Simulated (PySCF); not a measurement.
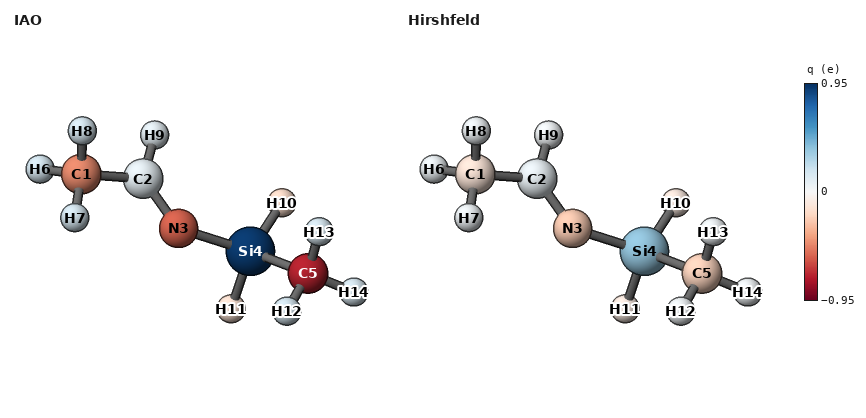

Atomic charges of one calculation by 2 schemes, on one colour scale. The geometry was computed by an optimisation with GFN2-xTB. No frequency run is at hand to confirm it as a minimum. Computed with PBE0/pcSseg-1 (PySCF 2.14.0).

Question: Which scheme gives the most polar picture (largest mean size of the charges)?

Answer: The IAO charges are the largest in size here.

Question: On which atom do the schemes disagree most?

Answer: On Si4 (from 0.37 to 0.90 e).

List the charges (e), one line for each set of equivalent atoms.

```
atom    IAO  Hirshfeld
  C1  −0.45      −0.12
  C2   0.08       0.07
  N3  −0.55      −0.24
 Si4   0.90       0.37
  C5  −0.72      −0.21
  H6   0.16       0.05
  H7   0.16       0.05
  H8   0.15       0.05
  H9   0.10       0.04
 H10  −0.17      −0.09
 H11  −0.14      −0.08
 H12   0.16       0.04
 H13   0.16       0.04
 H14   0.15       0.04
```

The geometry is semi-empirical. Around Si such bond lengths and angles can be off by a tenth of an ångström or more and by several degrees, and values that hang on the shape move with them.

Cost: the PBE0/pcSseg-1 NMR shielding run behind this (14 atoms in its input) took 24 s of wall time on one thread of Arm Neoverse N1, with a peak memory of 0.66 GiB. The host was shared with other jobs, which can slow a run.
